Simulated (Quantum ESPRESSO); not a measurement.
# Carriers in Cd2SeS (invented, CuAu-ordered zincblende type), part 5 of 7

Aim: where do the bands of Cd2SeS (invented, CuAu-ordered zincblende type) have their extrema, how heavy are electrons and holes, and what Seebeck coefficient follows?

Quantum ESPRESSO 7.5; DFT PBE, scalar-relativistic, plane waves, GBRV ultrasoft pseudopotentials.

So far, gap on the ground-state mesh (eV): step 2 (a first look on a coarse mesh) 0.798; step 3 (relaxing the structure) 0.684. The relaxed cell has a = 4.284, c = 6.058 Å (conventional setting).

## (6) Bands along a path

The levels are followed along a path through the zone.

A path through the symmetry points, for the eye.

bands.in reads:

```
&CONTROL
  verbosity = 'high'
  calculation = 'bands'
  prefix      = 'x'
  outdir      = './tmp'
  pseudo_dir  = './pseudo'
/
&SYSTEM
  nbnd = 28
  ibrav       = 0
  nat         = 4
  ntyp        = 3
  ecutwfc     = 40.0
  ecutrho     = 240.0
  occupations = 'fixed'
/
&ELECTRONS
  diago_full_acc = .true.
  diago_thr_init = 1.0d-9
  conv_thr         = 1.0d-12
  mixing_beta      = 0.7
  electron_maxstep = 100
/
ATOMIC_SPECIES
 S      32.0600  S.upf
 Se     78.9710  Se.upf
 Cd    112.4140  Cd.upf
CELL_PARAMETERS angstrom
     4.284436244    0.000000000    0.000000000
     0.000000000    4.284436244    0.000000000
     0.000000000    0.000000000    6.058350992
ATOMIC_POSITIONS crystal
 S      0.000000000   0.000000000   0.000000000
 Se     0.500000000   0.500000000   0.500000000
 Cd     0.000000000   0.500000000   0.238029078
 Cd     0.500000000   0.000000000   0.761970922
K_POINTS crystal
 75
   0.000000000  0.000000000  0.000000000 1
   0.000000000  0.062500000  0.000000000 1
   0.000000000  0.125000000  0.000000000 1
   0.000000000  0.187500000  0.000000000 1
   0.000000000  0.250000000  0.000000000 1
   0.000000000  0.312500000  0.000000000 1
   0.000000000  0.375000000  0.000000000 1
   0.000000000  0.437500000  0.000000000 1
      [... 67 more points cut here ...]
```

Launch:

```bash
> OMP_NUM_THREADS=1 mpirun -n 4 pw.x -nk 4 -in bands.in > bands.out
```

Output:

```text
[banner, memory and clock lines left out]
Program PWSCF v.7.5

     Atomic positions and unit cell read from directory:
     ./tmp/x.save/

     Message from routine setup:
     using ibrav=0 with symmetry is DISCOURAGED, use correct ibrav instead

     G-vector sticks info

     bravais-lattice index     =            0
     lattice parameter (alat)  =       8.0964  a.u.
     unit-cell volume          =     750.4788 (a.u.)^3
     number of atoms/cell      =            4
     number of atomic types    =            3
     number of electrons       =        36.00
     number of Kohn-Sham states=           28
     kinetic-energy cutoff     =      40.0000  Ry
     charge density cutoff     =     240.0000  Ry
     Exchange-correlation= SLA  PW   PBE  PBE
                           (   1   4   3   4   0   0   0)

     celldm(1)=   8.096411  celldm(2)=   0.000000  celldm(3)=   0.000000
     celldm(4)=   0.000000  celldm(5)=   0.000000  celldm(6)=   0.000000

     crystal axes: (cart. coord. in units of alat)
               a(1) = (   1.000000   0.000000   0.000000 )
               a(2) = (   0.000000   1.000000   0.000000 )
               a(3) = (   0.000000   0.000000   1.414037 )

     reciprocal axes: (cart. coord. in units 2 pi/alat)
               b(1) = (  1.000000  0.000000  0.000000 )
               b(2) = (  0.000000  1.000000  0.000000 )
               b(3) = (  0.000000  0.000000  0.707195 )

     PseudoPot. # 1 for S  read from file:
     ./pseudo/S.upf
     Pseudo is Ultrasoft + core correction, Zval =  6.0
     Using radial grid of  907 points,  6 beta functions with:
                l(1) =   0
                l(2) =   0
                l(3) =   1
                l(4) =   1
                l(5) =   2
                l(6) =   2
     Q(r) pseudized with  8 coefficients,  rinner =    1.300   1.300   1.300
                                                       1.300   1.300

     PseudoPot. # 2 for Se read from file:
     ./pseudo/Se.upf
     Pseudo is Ultrasoft + core correction, Zval =  6.0
     Using radial grid of  877 points,  6 beta functions with:
                l(1) =   0
                l(2) =   0
                l(3) =   1
                l(4) =   1
                l(5) =   2
                l(6) =   2
     Q(r) pseudized with  8 coefficients,  rinner =    1.300   1.300   1.300
                                                       1.300   1.300

     PseudoPot. # 3 for Cd read from file:
     ./pseudo/Cd.upf
     Pseudo is Ultrasoft + core correction, Zval = 12.0
     Using radial grid of  889 points,  6 beta functions with:
                l(1) =   0
                l(2) =   0
                l(3) =   1
                l(4) =   1
                l(5) =   2
                l(6) =   2
     Q(r) pseudized with  6 coefficients,  rinner =    1.000   1.000   1.000
                                                       1.000   1.000

     atomic species   valence    mass     pseudopotential
     S                 6.00    32.06000     S ( 1.00)
     Se                6.00    78.97100     Se( 1.00)
     Cd               12.00   112.41400     Cd( 1.00)

      8 Sym. Ops. (no inversion) found

   Cartesian axes

     site n.     atom                  positions (alat units)
         1        S      tau(   1) = (   0.0000000   0.0000000   0.0000000  )
         2        Se     tau(   2) = (   0.5000000   0.5000000   0.7070185  )
         3        Cd     tau(   3) = (   0.0000000   0.5000000   0.3365819  )
         4        Cd     tau(   4) = (   0.5000000   0.0000000   1.0774550  )

   Crystallographic axes

     site n.     atom                  positions (cryst. coord.)
         1        S      tau(   1) = (  0.0000000  0.0000000  0.0000000  )
         2        Se     tau(   2) = (  0.5000000  0.5000000  0.5000000  )
         3        Cd     tau(   3) = (  0.0000000  0.5000000  0.2380291  )
         4        Cd     tau(   4) = (  0.5000000  0.0000000  0.7619709  )

     number of k points=    75
                       cart. coord. in units 2pi/alat
        k(    1) = (   0.0000000   0.0000000   0.0000000), wk =   0.0266667
        k(    2) = (   0.0000000   0.0625000   0.0000000), wk =   0.0266667
        k(    3) = (   0.0000000   0.1250000   0.0000000), wk =   0.0266667
        k(    4) = (   0.0000000   0.1875000   0.0000000), wk =   0.0266667
        k(    5) = (   0.0000000   0.2500000   0.0000000), wk =   0.0266667
        k(    6) = (   0.0000000   0.3125000   0.0000000), wk =   0.0266667
        [...]

                       cryst. coord.
        k(    1) = (   0.0000000   0.0000000   0.0000000), wk =   0.0266667
        k(    2) = (   0.0000000   0.0625000   0.0000000), wk =   0.0266667
        k(    3) = (   0.0000000   0.1250000   0.0000000), wk =   0.0266667
        k(    4) = (   0.0000000   0.1875000   0.0000000), wk =   0.0266667
        k(    5) = (   0.0000000   0.2500000   0.0000000), wk =   0.0266667
        k(    6) = (   0.0000000   0.3125000   0.0000000), wk =   0.0266667
        [...]

     Dense  grid:    47029 G-vectors     FFT dimensions: (  40,  40,  60)

     Smooth grid:    25739 G-vectors     FFT dimensions: (  36,  36,  48)

     Dynamical RAM for                 wfc:       1.37 MB

     Dynamical RAM for     wfc (w. buffer):       1.37 MB

     Dynamical RAM for           str. fact:       2.15 MB

     Dynamical RAM for           local pot:       0.00 MB

     Dynamical RAM for          nlocal pot:       3.52 MB

     Dynamical RAM for                qrad:       3.73 MB

     Dynamical RAM for          rho,v,vnew:       4.35 MB

     Dynamical RAM for           G-vectors:       2.89 MB

     Dynamical RAM for          h,s,v(r/c):       0.14 MB

     Dynamical RAM for          <psi|beta>:       0.03 MB

     Dynamical RAM for                 psi:       2.74 MB

     Dynamical RAM for                hpsi:       2.74 MB

     Dynamical RAM for                spsi:       2.74 MB

     Dynamical RAM for      wfcinit/wfcrot:       2.76 MB

     Dynamical RAM for           addusdens:      34.26 MB

     Check: negative core charge=   -0.000001

     The potential is recalculated from file :
     ./tmp/x.save/charge-density

     negative rho (up, down):  4.399E-02 0.000E+00
     Starting wfcs are   26 randomized atomic wfcs +    2 random wfcs

     Band Structure Calculation
     Davidson diagonalization with overlap

     Computing kpt #:     1  of    19 on this pool

     Computing kpt #:     2  of    19 on this pool

     Computing kpt #:     3  of    19 on this pool

     Computing kpt #:     4  of    19 on this pool

     Computing kpt #:     5  of    19 on this pool

     Computing kpt #:     6  of    19 on this pool

     Computing kpt #:     7  of    19 on this pool

     Computing kpt #:     8  of    19 on this pool

     Computing kpt #:     9  of    19 on this pool

     Computing kpt #:    10  of    19 on this pool

     Computing kpt #:    11  of    19 on this pool

     Computing kpt #:    12  of    19 on this pool

     Computing kpt #:    13  of    19 on this pool

     Computing kpt #:    14  of    19 on this pool

     Computing kpt #:    15  of    19 on this pool

     Computing kpt #:    16  of    19 on this pool

     Computing kpt #:    17  of    19 on this pool

     Computing kpt #:    18  of    19 on this pool

     Computing kpt #:    19  of    19 on this pool

     ethr =  1.00E-09,  avg # of iterations = 39.7

     End of band structure calculation

          k = 0.0000 0.0000 0.0000 (  3227 PWs)   bands (ev):

    -7.3580  -6.8794  -2.7985  -2.7985  -2.7961  -2.6133  -2.5343  -2.5343
    -2.4331  -2.4323  -2.3675  -2.0698   1.0501   3.1116   3.1116   4.8514
     4.8978   4.8978   5.5820   8.2951   8.8284  11.0774  11.0774  11.0833
    13.7883  14.9846  14.9846  15.1386

          k = 0.0000 0.0625 0.0000 (  3229 PWs)   bands (ev):

    -7.3490  -6.8794  -2.7962  -2.7918  -2.7914  -2.6135  -2.5372  -2.5346
    -2.4330  -2.4323  -2.3698  -2.0594   1.0557   3.0390   3.1320   4.5939
     4.8100   4.8889   5.8679   8.3813   8.8982  11.0055  11.1009  11.1408
    13.7163  14.7904  14.8530  15.2992

          k = 0.0000 0.1250 0.0000 (  3195 PWs)   bands (ev):

    -7.3227  -6.8799  -2.7891  -2.7796  -2.7697  -2.6166  -2.5456  -2.5308
    -2.4349  -2.4303  -2.3763  -2.0326   1.0704   2.8571   3.1920   4.0889
     4.6870   4.8619   6.3248   8.5518   9.1494  10.8407  11.1698  11.2935
    13.5416  14.3808  14.5041  15.3668

          k = 0.0000 0.1875 0.0000 (  3192 PWs)   bands (ev):

    -7.2815  -6.8822  -2.7778  -2.7619  -2.7314  -2.6254  -2.5590  -2.5176
    -2.4379  -2.4267  -2.3858  -2.0016   1.0881   2.6454   3.2877   3.5674
     4.4882   4.8154   6.7833   8.6988   9.5706  10.6807  11.2788  11.4785
    13.3502  13.9282  14.0525  14.9547

     [... levels at further points cut ...]
          k = 0.5000 0.5000 0.3536 (  3208 PWs)   bands (ev):

    -6.9103  -6.8512  -2.6394  -2.6157  -2.6157  -2.5721  -2.4621  -2.4621
    -2.4234  -2.4234  -1.9705  -1.9290   1.1205   1.1205   2.7308   2.8252
     2.8252   2.8890   9.8105   9.8105  10.1442  10.2365  11.5197  11.6671
    12.7184  12.7184  15.2532  15.2532

     XML data file, pseudopotentials, collected wavefunctions
```

Elapsed: 17 s, on 4 MPI ranks of AMD EPYC 9R14 (Zen 4), shared host; peak memory 0.1 GiB; 66 s of CPU time.

Electronic bands along the path, in eV, zero at the Fermi or highest occupied level of the dense run; v1 is the highest filled band, c1 the lowest empty one:

```csv
point,v4,v3,v2,v1,c1,c2,c3,c4
Γ,-1.79,-0.05,0.00,0.00,0.68,3.40,3.93,6.18
X,-1.94,-1.90,-1.00,-0.48,3.71,3.84,5.71,6.08
M,-1.91,-1.74,-1.74,-1.60,3.18,3.58,3.94,3.94
Γ,-1.79,-0.05,0.00,0.00,0.68,3.40,3.93,6.18
Z,-1.23,-1.23,-0.72,-0.72,3.22,3.26,4.43,4.56
R,-0.99,-0.76,-0.70,-0.46,2.46,2.66,6.56,6.57
A,-2.17,-2.07,-2.07,-2.01,4.91,4.91,5.25,5.34
Z,-1.23,-1.23,-0.72,-0.72,3.22,3.26,4.43,4.56
jump to X,-1.94,-1.90,-1.00,-0.48,3.71,3.84,5.71,6.08
R,-0.99,-0.76,-0.70,-0.46,2.46,2.66,6.56,6.57
jump to M,-1.91,-1.74,-1.74,-1.60,3.18,3.58,3.94,3.94
A,-2.17,-2.07,-2.07,-2.01,4.91,4.91,5.25,5.34
```

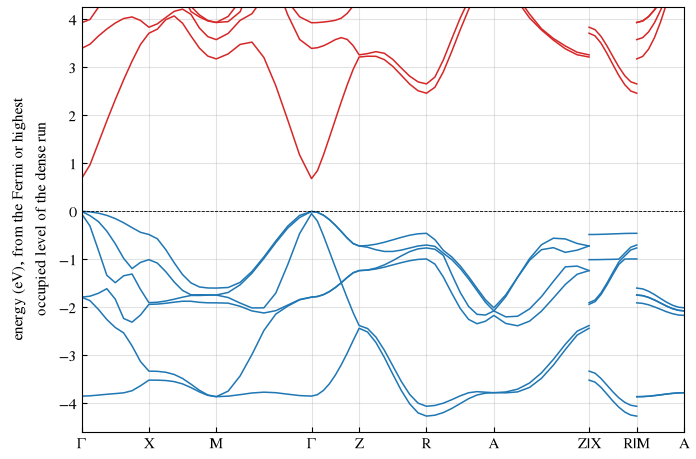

Electronic bands along the path; lines of filled and empty bands in two colours.

The path shows a direct gap of 0.68 eV (valence top at Γ, conduction bottom at Γ).

(Continued in part 6 of 7.)

[Launcher and loader lines and one remark on files are left out of these logs.]

[Logs are printed without paths, hosts, clocks, repeated set-up lines and the standing remarks that a program may print on its own settings, such as how far it seeks lower states.]

[Hosts, paths, dates, database ids (printed as entryN), source tags and the programs' standing remarks are cut or masked in the printed files.]
